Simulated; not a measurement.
# singlet [CClF2]− at 6 levels

We compute a comparison of 6 runs (B2PLYP/STO-3G, BHLYP/STO-3G, BLYP/STO-3G, SVWN5/STO-3G, wB97M-V/STO-3G, CCSD/STO-3G) of singlet [CClF2]−. 

Program for the calculation: unnamed code.

67 further runs of the same task are left out: 6 that didn't finish, 61 set aside as unsound or not needed.

### Step 1. The system as given

[CClF2]− has 4 atoms, charge -1, and is taken as a singlet. SMILES of the parent species: `F[C](F)Cl`. The coordinates come from a PBE0-D4/def2-TZVP relaxation. That shape belongs to the parent species and isn't relaxed for this state.

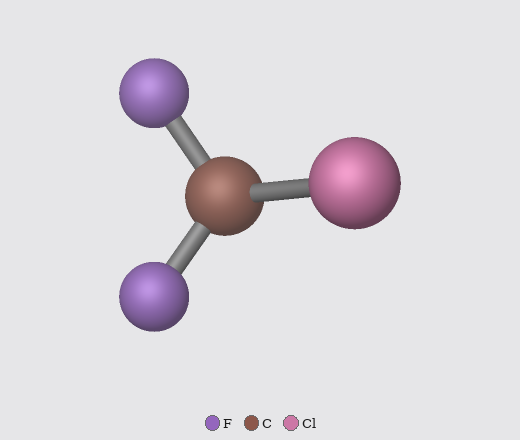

The structure, seen from a chosen angle (fluorine purple, carbon brown, chlorine pink).

### Step 2. A single-point energy at B2PLYP/STO-3G (run 1)

run.yaml

```yaml
crystal:
  periodic: [false, false, false]
  atoms:
    - {symbol: F, position_ang: [0.026200, 0.169300, 1.294600]}
    - {symbol: C, position_ang: [-0.230600, -0.190200, 0.056400]}
    - {symbol: F, position_ang: [0.573000, -1.160700, -0.318600]}
    - {symbol: Cl, position_ang: [-0.313000, 1.121200, -1.052700]}
basis:
  gaussian:
    orbitals: STO-3G
total_charge: -1
hamiltonian:
  xc: {name: B2PLYP}
correlation:
  frozen_orbitals: {C: 1, Cl: 5, F: 1}
accuracy: high
```

On the command line:

```console
$ dft run run.yaml --threads 1 --pin off --max-ram 2610MiB --events-out events.jsonl --progress --plain --runs-dir runs
```

The log of the run:

```text
Warning: RAYON_NUM_THREADS=1 ignored (pool sized by the plan → 1); use --threads N
Functional definition: B2PLYP
  name "B2PLYP"
  parameter a = 0.53
  parameter c = 0.27
  exchange = (1 - a)*b88_x + a*exact_x
  correlation = (1 - c)*lyp_c + c*(mp2_os + mp2_ss)
443 factors; integrals over basis functions are off by at most 4.6e-8 eV
mean field evaluation 1: about -18744.6475 eV, gradient 1.4e1 eV
mean field evaluation 2: about -18744.7403 eV, gradient 1.4e1 eV
mean field evaluation 4: about -18745.7333 eV, gradient 1.2e0 eV
mean field evaluation 8: about -18745.7490 eV, gradient 9.3e-3 eV
mean field evaluation 16: about -18745.7490 eV, gradient 1.4e-7 eV
mean field -18745.74896495 eV, -688.8935681369 hartree, gradient 2.2e-8 eV, S^2 0.000000; 0 other end points of the search recorded, 0 dependent functions left out
8 core orbitals not correlated: weight in the atoms' cores, before any rotation towards them, 1.000 or more for the frozen orbitals, at most 0.000 for the correlated occupied ones
reference -18745.74897771 eV, -688.8935686059 hartree; 13, 13 occupied and 3, 3 virtual orbitals, 443 factors
second order -2.25472418 eV of doubles, -0.00000000 eV of singles
Total energy: -18746.35775324 eV, -688.9159406939 hartree
```

It took 1.5 s on 1 thread of Arm Neoverse V2, shared host; peak memory 0.099 GiB.

### Step 3. The energy at BHLYP/STO-3G (run 2)

in.yaml

```yaml
crystal:
  periodic: [false, false, false]
  atoms:
    - {symbol: F, position_ang: [0.026200, 0.169300, 1.294600]}
    - {symbol: C, position_ang: [-0.230600, -0.190200, 0.056400]}
    - {symbol: F, position_ang: [0.573000, -1.160700, -0.318600]}
    - {symbol: Cl, position_ang: [-0.313000, 1.121200, -1.052700]}
basis:
  gaussian:
    orbitals: STO-3G
total_charge: -1
hamiltonian:
  xc: {name: BHLYP}
accuracy: high
```

On the command line:

```console
$ dft run in.yaml --threads 1 --pin off --max-ram 2610MiB --events-out events.jsonl --progress --plain --runs-dir runs
```

The log of the run:

```text
Warning: RAYON_NUM_THREADS=1 ignored (pool sized by the plan → 1); use --threads N
Functional definition: BHLYP
  name "BHLYP"
  parameter a = 0.5
[... 1 set-up line as earlier in the session ...]
  correlation = lyp_c
443 factors; integrals over basis functions are off by at most 4.6e-8 eV
mean field evaluation 1: about -18756.4976 eV, gradient 1.4e1 eV
mean field evaluation 2: about -18757.3228 eV, gradient 5.8e0 eV
mean field evaluation 4: about -18757.4540 eV, gradient 3.8e-1 eV
mean field evaluation 8: about -18757.5521 eV, gradient 3.5e-3 eV
mean field evaluation 16: about -18757.5521 eV, gradient 5.7e-8 eV
mean field -18757.55213285 eV, -689.3273265566 hartree, gradient 4.2e-9 eV, S^2 0.000000; 0 other end points of the search recorded, 0 dependent functions left out
reference -18757.55214645 eV, -689.3273270565 hartree; 21, 21 occupied and 3, 3 virtual orbitals, 443 factors
Total energy: -18757.55214645 eV, -689.3273270565 hartree
```

It took 1 s on 1 thread of Arm Neoverse V2, shared host; peak memory 0.096 GiB.

Runs 3 to 5 aren't shown in full; the table further down has their settings and results.

### Step 4. The energy at CCSD/STO-3G (run 6)

run.yaml

```yaml
crystal:
  periodic: [false, false, false]
  atoms:
    - symbol: F
      position_ang: [0.026200, 0.169300, 1.294600]
    - symbol: C
      position_ang: [-0.230600, -0.190200, 0.056400]
    - symbol: F
      position_ang: [0.573000, -1.160700, -0.318600]
    - symbol: Cl
      position_ang: [-0.313000, 1.121200, -1.052700]
basis:
  gaussian:
    orbitals: STO-3G
total_charge: -1
magnetization:
  spin_polarized: false
  initial_magnetization: 0
correlation:
  method: ccsd
  frozen_orbitals: {C: 1, Cl: 5, F: 1}
accuracy: high
scf:
  omitted_lower_state_checks: [cluster_reference, increment]
```

On the command line:

```console
$ dft run run.yaml --threads 1 --pin off --max-ram 2610MiB --events-out events.jsonl --progress --plain --runs-dir runs
```

The log of the run, shortened:

```text
Warning: RAYON_NUM_THREADS=1 ignored (pool sized by the plan → 1); use --threads N
Functional definition: HF
  name "HF"
[...]
443 factors; integrals over basis functions are off by at most 4.6e-8 eV
[...]
mean field -18716.57928238 eV, -687.8216020745 hartree, gradient 3.8e-8 eV, S^2 0.000000; 0 other end points of the search recorded, 0 dependent functions left out
8 core orbitals not correlated: weight in the atoms' cores, before any rotation towards them, 1.000 or more for the frozen orbitals, at most 0.000 for the correlated occupied ones
reference -18716.57928238 eV, -687.8216020745 hartree; 13, 13 occupied and 3, 3 virtual orbitals, 443 factors
second order -1.62056775 eV of doubles, -0.00000000 eV of singles
cycle   1  -1.91171516 eV  change   -2.9e-1 eV  update   5.1e-2
[...]
cycle  20  -2.09098661 eV  change  -8.7e-10 eV  update  7.4e-10
Total energy: -18718.67026900 eV, -687.8984444152 hartree
Checks for a lower state left out: cluster_reference, increment
```

Run time: 0.2 s. Hardware: 1 thread of Arm Neoverse V2, shared host.

### Step 5. Overview of the runs

```csv
run,level,frozen core orbitals,energy (Eh),wall time
1,B2PLYP/STO-3G,8,-688.915941,1.5 s
2,BHLYP/STO-3G,–,-689.327327,1 s
3,BLYP/STO-3G,–,-689.209331,1 s
4,SVWN5/STO-3G,–,-686.178114,0.72 s
5,wB97M-V/STO-3G,–,-689.428191,18 s
6,CCSD/STO-3G,8,-687.898444,0.2 s
```

### Step 6. Outcome

| quantity | value |
| --- | --- |
| run 6: total energy | -687.89844 Eh |
| run 6: correlation energy (8 core orbitals frozen) | -76.8 mEh |
| run 6: T1 diagnostic | 0.008 |

**Reading.** Totals of different functionals can't be ranked against each other. In runs 1, 2, 3, 4, 5, 6 the basis is minimal, so the values are rough. All runs together took 22 s, the longest 18 s.
